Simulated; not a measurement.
## Electronic structure of FH3Sb2 (SMILES [F][SbH][SbH2]) in real space

Input file:

```
crystal:
  periodic: [false, false, false]
  atoms:
    - {symbol: F, position_ang: [-1.924014, -0.672934, -0.186389]}
    - {symbol: Sb, position_ang: [-0.255632, -1.124677, -1.035365]}
    - {symbol: Sb, position_ang: [1.325271, 0.898437, 0.167477]}
    - {symbol: H, position_ang: [0.220473, -2.197589, 0.219337]}
    - {symbol: H, position_ang: [0.446547, 2.089531, -0.683979]}
    - {symbol: H, position_ang: [0.229455, 0.943233, 1.472620]}
basis:
  gaussian: {orbitals: def2-TZVPP}
hamiltonian: {xc: pbe0, dispersion: d4}
output: {orbitals: {seedname: orbitals}}
```

Launched as:

```sh
dft run in.yaml --threads 2 --pin off --events-out ev --progress --plain --max-ram 4352MiB
```

Geometry: PBE0-D4/def2-TZVP; core potentials replace the inner electrons of Sb.

Theory: RKS PBE0-D4/def2-TZVPP.

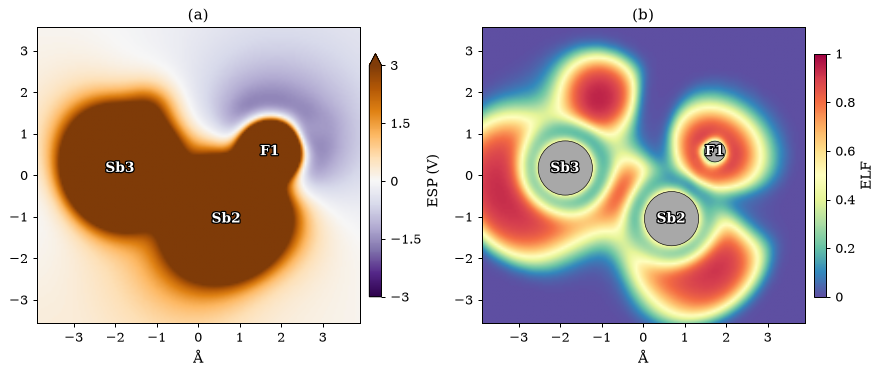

Figure 1. (a) molecular electrostatic potential; (b) electron localisation function on the plane of atoms F1, Sb2 and Sb3. Grey discs cover the atomic cores in the ELF map.

Question: What do the fields say about this system?

Answer:
- The section cuts through F and Sb sites.
- Sb–F (1.93 Å): the ELF peaks at about 0.80 in the valence shell of F, 0.5 Å from its nucleus, and drops to about 0.15 between the two atoms.
- Sb–Sb (2.84 Å): the ELF peaks at about 0.80 between the atoms: localised, covalent bonding.
- The ELF also peaks beside F1, away from the bonds: lone-pair regions.
- In this plane, outside the dense part of the molecule, the potential is most negative (−1.6 V) near F1.

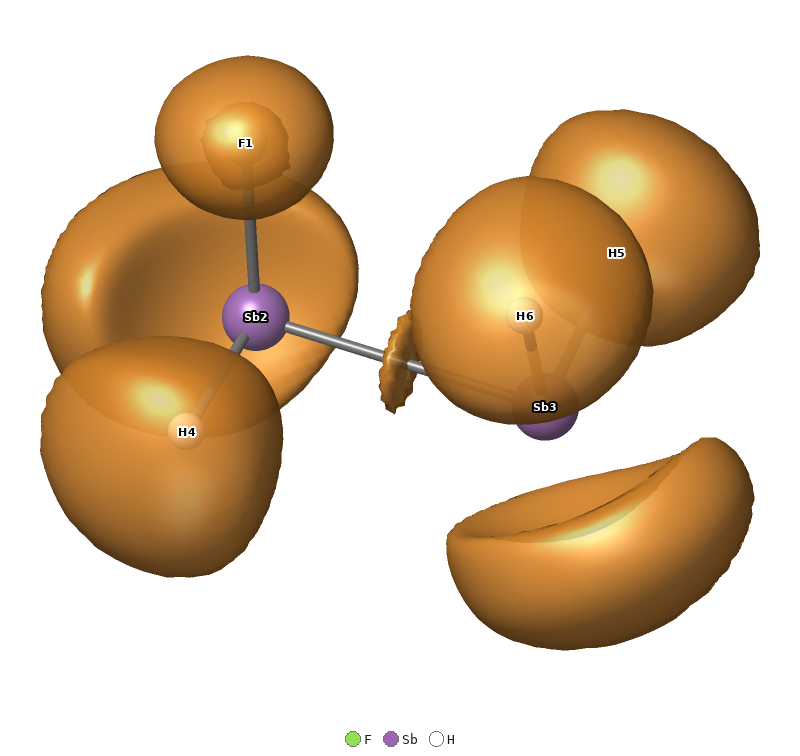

Figure 2. Isosurface of the electron localisation function at 0.75 (orange), seen at a tilt. Only the valence region is drawn (cores and ρ < 0.01 e/Å³ removed).

Question: Identify the bonds, lone pairs and shells in this picture.

Answer: At this value the surface marks out one region between bonded Sb–Sb atoms (shared pairs), three regions around hydrogen nuclei, two lobes on Sb, pointing away from the bonds (lone pairs) and one region wrapped around F (its valence shell).

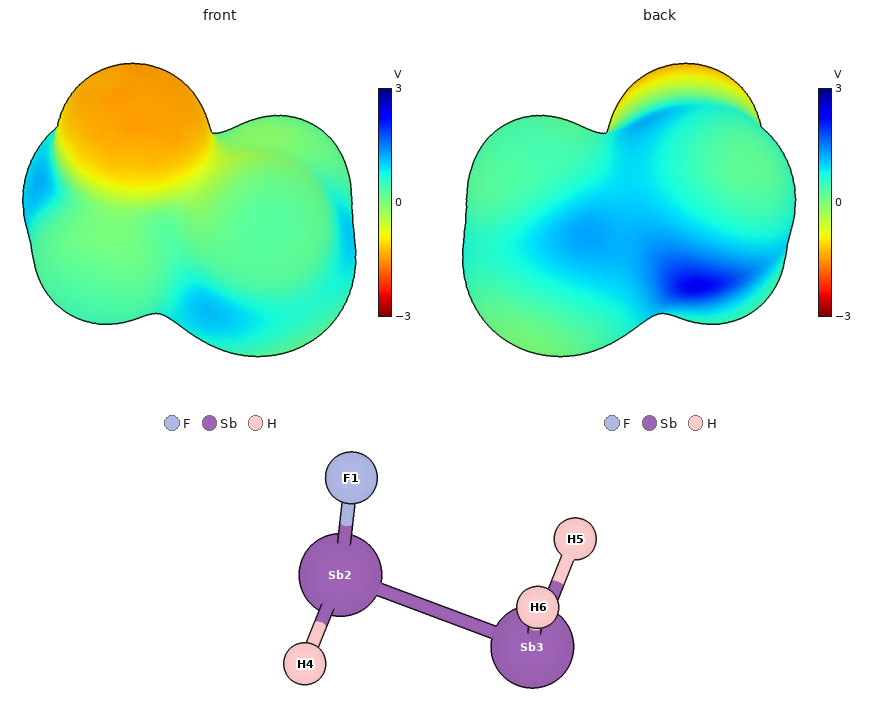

Figure 3. The molecular electrostatic potential painted on the density surface at 0.002 e/bohr³, seen from the front and from behind; red is negative and blue positive. The bare structure is drawn below in the same view.

Question: Which sites attract a positive test charge, and which a negative one?

Answer: A positive charge is drawn to the negative regions and a negative charge to the positive ones. The most negative region (about −1.5 V, or −35 kcal/mol for a unit charge) lies over F1, the most positive (about +2.2 V, or +51 kcal/mol for a unit charge) over Sb2.

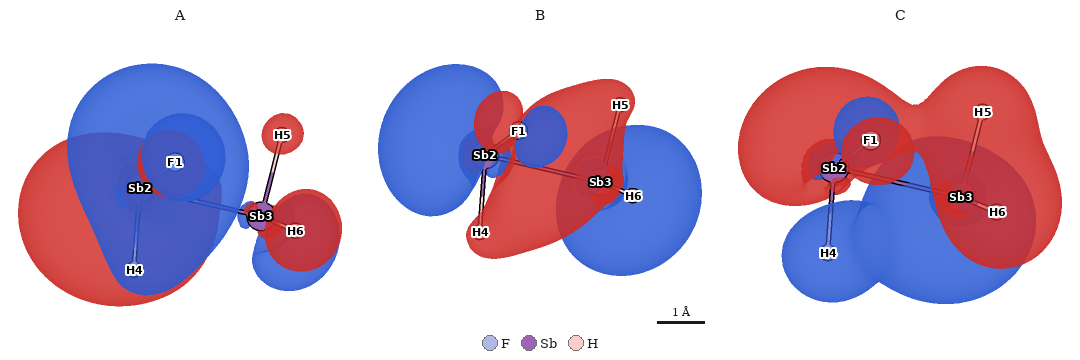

Figure 4. Three frontier orbitals at ±0.06 Å⁻³ᐟ² (red and blue are the two phases), in no order.

Question: Order the three orbitals by energy and name them.

Answer: C is the HOMO−1 (−8.21 eV). Its weight (Hirshfeld) is mainly on Sb3 (about 50 %), Sb2 (about 25 %) and H6 (about 10 %). B is the HOMO (−6.92 eV). It lies mainly on Sb3 (about 45 %) and Sb2 (about 45 %). A is the LUMO (−1.61 eV). It lies mainly on Sb2 (about 65 %), F1 (about 15 %) and Sb3 (about 15 %).

Question: What is the HOMO–LUMO gap?

Answer: 5.31 eV between the orbital energies.

The PBE0-D4/def2-TZVPP single point behind this (6 atoms in its input) took 3.5 s of wall time on 2 threads of Arm Neoverse V1. The host was shared with other jobs. The program was a development build.
